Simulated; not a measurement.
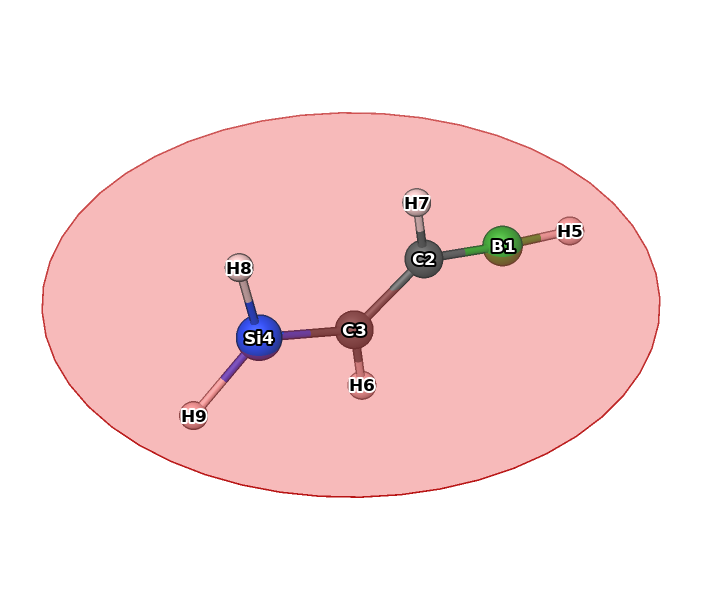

A disc through the centre of mass is drawn in. Distant atoms are faded towards the background colour. The computed structure is the end point of a PBE0-D4/def2-TZVP optimisation. No frequency run is at hand to confirm it as a minimum.

> Is the plane of the disc a mirror plane of the structure?

No. The point group is Cs, with 1 mirror plane, and this plane isn't one of its mirror planes.

The PBE0-D4/def2-TZVP run behind this (9 atoms in its input) took 67 s of wall time on 2 threads of Intel Xeon at 2.5 GHz. The host was shared, and the program was a development build.
